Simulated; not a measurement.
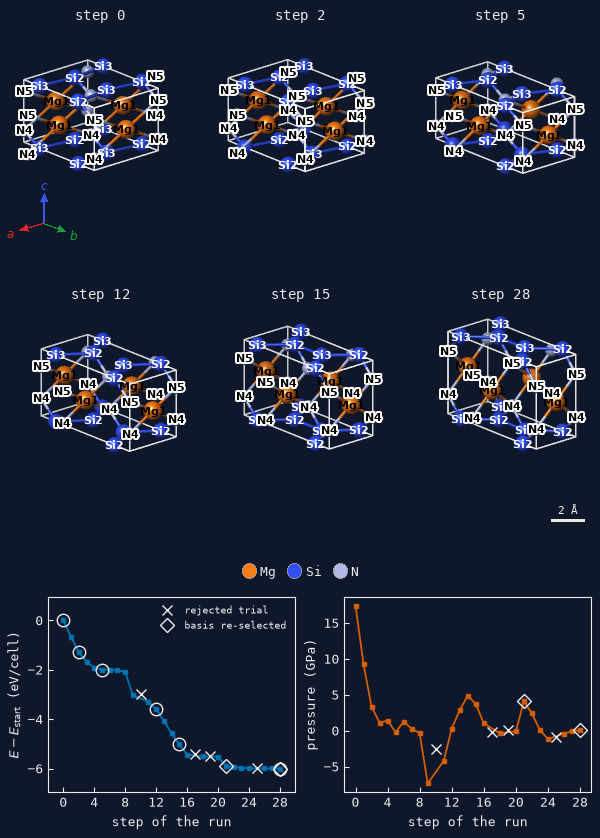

Frames of a relaxation of a crystal of MgSi2N2 (a generated structure, set up in Cmmm) (coarse preliminary run), marked on the history of the run. A ball-and-stick model of the conventional cell (2 times the calculation's cell), seen from a free direction. Lengths and directions refer to the drawn axes.

All numbers below come from an electronic-structure code, DFT PBE, scalar-relativistic, plane waves, PAW. (plane-wave cutoff 420 eV; k-point mesh 4 × 4 × 4; occupations gaussian; smearing width 0.1 eV; no spin polarisation; cell and atoms relaxed; force threshold 0.04 eV/Å; at most 70 steps)

What happens along the run?

Answer. The largest moves relative to the cell, 0.63 Å, are those of Si2 and Si3. Si3 goes along −b. By element the largest moves are Si 0.63 Å, N 0.28 Å. Mg stays in place. The volume changes by +2.6 %, with a 5.250 → 3.266 Å (−37.8 %), b 6.602 → 8.265 Å (+25.2 %), c 4.126 → 5.435 Å (+31.7 %). Some distances before and after: N4–N5 1.548 → 2.591 Å, Mg1–N4 2.924 → 2.165 Å, Si2–Si3 2.961 → 2.438 Å, Si2–Si3 (another image) 2.647 → 2.353 Å. Bond angles that change, for instance: Si3–Si2–Si3 165.2° → 87.9°, Si2–N4–Si3 124.8° → 86.5°, N4–Si2–N5 55.2° → 93.5°. The space group stays Cmmm (No. 65). Over 22 accepted moves (28 points after the start) the energy falls by 6.004 eV per cell of the calculation. Largest force component: 4.1 eV/Å at the start, 0.002 eV/Å at the end. Pressure: 17.42 GPa at the start and 0.06 GPa at the end. The line search rejected the trial steps at points 10, 17, 19, 25 of the run, counted from 0. The SCF was repeated twice at an unchanged geometry on a basis and grid sized afresh for the cell, which shifted the energy by 0.380 eV per cell of the calculation at most. Energy changes below include the shifts from bases selected anew. From step 0 to 2: Si atoms move most (0.04 Å), volume +1.9 %, energy −1.286 eV per cell of the calculation. From step 2 to 5: Si atoms move most (0.18 Å), volume −4.5 %, energy −0.707 eV per cell of the calculation. From step 5 to 12: N atoms move most (0.23 Å), volume +0.8 %, energy −1.601 eV per cell of the calculation. From step 12 to 15: Si atoms move most (0.10 Å), volume +1.6 %, energy −1.430 eV per cell of the calculation. From step 15 to 28: Si atoms move most (0.09 Å), volume +3.0 %, energy −0.980 eV per cell of the calculation.

```csv
step,"E − E(0), meV/atom","largest force component, eV/Å","pressure, GPa","volume, Å³/atom",note
0,0.00,4.1274,17.42,14.299,
1,-135.47,2.8031,9.25,14.761,
2,-257.22,0.7436,3.33,14.568,
3,-333.40,0.2338,1.13,14.234,
4,-383.37,0.3062,1.41,13.980,
5,-398.57,0.3563,-0.23,13.911,
6,-400.47,0.1517,1.26,13.775,
7,-401.39,0.2338,0.30,13.907,
8,-418.33,2.2479,-0.35,14.060,
9,-605.65,1.2555,-7.34,14.649,
10,-597.55,3.4069,-2.54,14.003,rejected
11,-660.42,0.5028,-4.21,14.269,
12,-718.67,0.9618,0.30,14.016,
13,-814.23,1.3778,2.88,13.975,
14,-915.38,1.0320,4.89,13.928,
15,-1004.76,1.4876,3.71,14.241,
16,-1086.59,0.6604,1.03,14.316,
17,-1082.18,1.2596,-0.18,14.388,rejected
18,-1102.07,0.4231,-0.36,14.271,
19,-1101.73,0.4708,0.11,14.313,rejected
20,-1103.28,0.0109,-0.08,14.273,
21,-1179.26,0.2179,4.10,14.273,"same geometry, new basis"
22,-1187.85,0.1846,2.40,14.462,
23,-1193.58,0.2251,0.07,14.740,
24,-1197.93,0.1803,-1.15,14.846,
25,-1197.03,0.1809,-0.87,14.770,rejected
26,-1199.36,0.0136,-0.40,14.722,
27,-1199.52,0.0042,-0.06,14.674,
28,-1200.71,0.0020,0.06,14.674,"same geometry, new basis"
```

Limits of the set-up: the k-point mesh may be coarse for a cell with partly filled bands.

Run time: the PBE cell relaxation behind this (5 atoms in its input) took 1.9 min of wall time on one thread of AMD EPYC (Zen 3), with a peak memory of 0.38 GiB. Command: `dft run input.yaml --threads 1 --pin off --max-ram 2560MiB --backend cpu --events-out ev --progress --plain --runs-dir out`. The host was shared, so the time is rough. The program was a development build.
